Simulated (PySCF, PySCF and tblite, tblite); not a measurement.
# C₇H₅BrN₂: a path driven as a shift of bonds, and NMR exchange, part 2 of 2

PySCF and tblite. Atoms count from 0.

## 11. Kinetics and line shapes

What the job is given:

```
{"job": {"smiles": "Brc1cccc2[nH]ncc12", "charge": 0, "mult": 1, "motion": "shift", "what": "1,2-shift in an azole", "atoms": [13, 6, 7], "drives": [{"terms": [["d", [13, 6], 1], ["d", [13, 7], -1]], "neg": true, "n": 14}], "study": "path", "level": {"kind": "nmr", "xc": "PBE0", "basis": "pcSseg-1"}, "fields": [90, 400, 700], "first": 2, "seed": 22, "kind": "path"}, "charge": 0, "multiplicity": 1}
Br    -2.223107    -0.995968    -0.619351
C     -0.466553    -0.359887    -0.261966
C      0.018791     0.758786    -0.895237
C      1.313584     1.223879    -0.628473
C      2.146722     0.591410     0.264649
C      1.650197    -0.542754     0.903199
N      2.187694    -1.388264     1.817615
N      1.335605    -2.362181     2.161599
C      0.232457    -2.177075     1.486230
C      0.343036    -1.034521     0.653487
H     -0.599351     1.286411    -1.604830
H      1.656646     2.106552    -1.145939
H      3.142399     0.954498     0.465088
H      3.104339    -1.355484     2.232483
H     -0.601572    -2.840096     1.598554
```

What it wrote:

```text
stationary points (kcal/mol above the start)
  n  kind          group   xTB      DFT    lowest mode
  0  minimum      Cs       0.00     0.00     126.4
  1  saddle       C1      48.83    56.01   -1639.3
  2  minimum      Cs       3.60     4.50     124.2

GFN2-xTB energies: T/K, barrier G, reaction G (kcal/mol), k forward, k back (1/s)
 150.00    44.71     3.68   4.51e-53   1.03e-47
 200.00    44.71     3.68   1.16e-36   1.23e-32
 250.00    44.71     3.69   8.57e-27   1.45e-23
 298.15    44.71     3.70   2.09e-20   1.08e-17
 350.00    44.72     3.72   1.75e-15   3.65e-13
 400.00    44.72     3.73   6.14e-12    6.7e-10
 500.00    44.73     3.76   5.83e-07   2.56e-05

PBE0/pcSseg-1 + D3(BJ) energies: T/K, barrier G, reaction G (kcal/mol), k forward, k back (1/s)
 150.00    51.89     4.57   1.58e-63   7.23e-57
 200.00    51.89     4.58   1.68e-44   1.68e-39
 250.00    51.89     4.58   4.57e-33   4.65e-29
 298.15    51.89     4.59   1.15e-25   2.68e-22
 350.00    51.89     4.61   5.79e-20   4.36e-17
 400.00    51.90     4.62   7.38e-16   2.47e-13
 500.00    51.91     4.65   4.26e-10   4.59e-08
```

Barriers by level (kcal/mol; entropies in cal/(mol K)). Zero-point and thermal terms come from xTB in every row. ΔG‡ leaves symmetry out; the rate counts equivalent paths (a factor of 2); effective ΔG‡, where given, is the barrier that would give that rate by Eyring's equation alone:

```tsv
level	ΔE‡	with zero-point	ΔH‡	ΔS‡	ΔG‡ (298 K)	ΔE of reaction	k at 298 K (1/s)	effective ΔG‡
GFN2-xTB	48.83	44.72	44.70	0.0	44.71	3.60	2.1e-20	44.30
PBE0/pcSseg-1 + D3(BJ)	56.01	51.89	51.88	0.0	51.89	4.50	1.1e-25	51.48
```

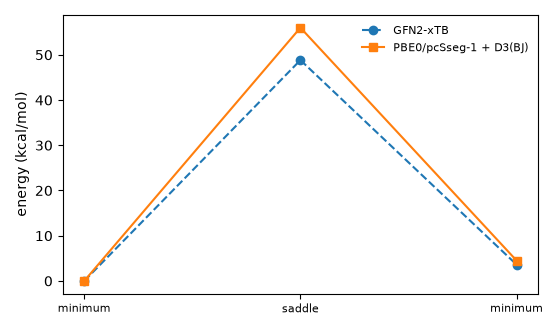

The xTB stationary points, at both levels.

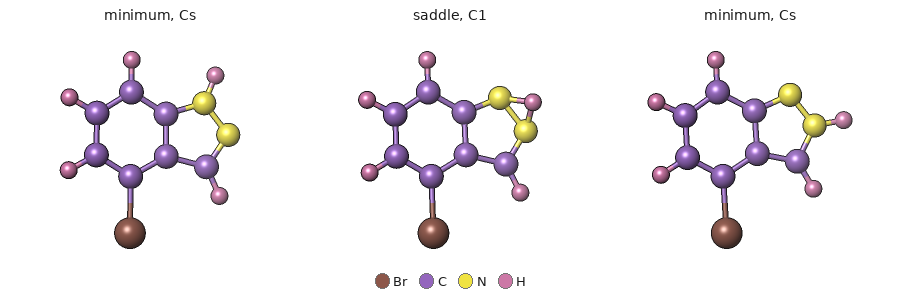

The stationary points in order.

Sites that the driver pairs across this motion, and where their lines would merge (no couplings; faster rotations or exchange between molecules can average them sooner):

```tsv
nucleus	sites: shielding (ppm)	proton frequency (MHz)	spread (Hz)	coalescence (K)	lines at 298 K
15N	N6: 68.5; N6 (end): -57.3	700	8927	not given	–
15N	N7: -87.9; N7 (end): 32.2	700	8525	not given	–
13C	C8: 48.9; C8 (end): 61.0	700	2123	not given	–
13C	C4: 75.2; C4 (end): 63.2	700	2123	not given	–
13C	C5: 41.6; C5 (end): 35.0	700	1163	not given	–
1H	H13: 22.12; H13 (end): 21.18	700	658	not given	–
1H	H12: 24.22; H12 (end): 23.69	700	368	not given	–
13C	C2: 57.1; C2 (end): 55.7	700	251	not given	–
```

A dash: the driver gave no coalescence for this row (it judged the minor form too scarce).

Rows that set an atom against itself at the end compare its shielding in the two forms.

## 12. Nudged elastic band

What the job is given:

```
{"job": {"spring": 200, "steps": 30, "start": "idpp", "xc": "GFN2-xTB", "basis": "xTB", "kind": "neb"}, "charge": 0, "multiplicity": 1}
Br    -2.204187    -1.036232    -0.659156
C     -0.461143    -0.375148    -0.280728
C      0.011014     0.757049    -0.899785
C      1.295432     1.241193    -0.617347
C      2.130526     0.615073     0.278446
C      1.647472    -0.532779     0.902746
N      2.190517    -1.377190     1.814994
N      1.352177    -2.368919     2.141449
C      0.252575    -2.196574     1.456971
C      0.351342    -1.044490     0.636037
H     -0.609582     1.280824    -1.610113
H      1.628497     2.133729    -1.124450
H      3.117883     0.993593     0.490899
H      3.102117    -1.332452     2.239748
H     -0.570776    -2.875018     1.554542
```

What it wrote:

```text
image   E - E0 / eV
  0       0.0000
  1       0.2755
  2       1.2586
  3       2.2343
  4       1.3724
  5       0.4358
  6       0.1563
```

This input is unsound on purpose: springs far too stiff.

The run did not converge, so its numbers are no properties of the molecule.

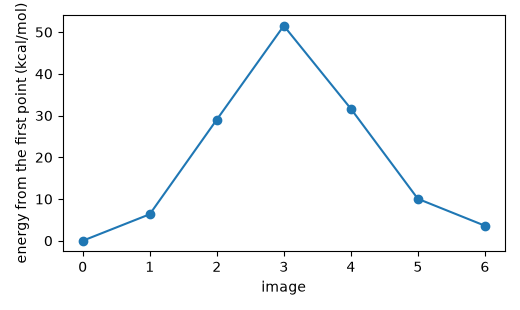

Energy along the band.

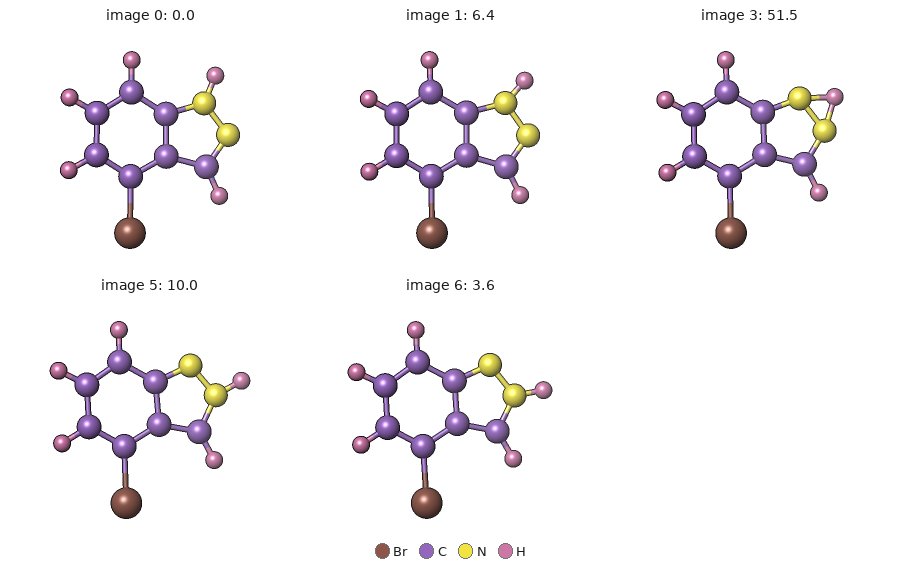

Images along the band, with energies in kcal/mol.

## 13. Summary of results

What follows sums up all 2 parts.

```
                               quantity                               value
       barrier (PBE0/pcSseg-1 + D3(BJ))  ΔE‡ 56.0, ΔG‡(298 K) 51.9 kcal/mol
                     barrier (GFN2-xTB)                   ΔE‡ 48.8 kcal/mol
                          rate at 298 K                         1.1e-25 s⁻¹
                        end of the path         4.5 kcal/mol from the start
stages that failed or stayed incomplete                                   1
```

DFT puts the top 56.0 kcal/mol above the start (xTB: 48.8); the rate from the DFT barrier is 1.1e-25 s⁻¹ at 298 K. An error of 1.4 kcal/mol changes that rate tenfold. The moving atom is hydrogen and the barrier is narrow, so tunnelling, which is left out, should speed the exchange.
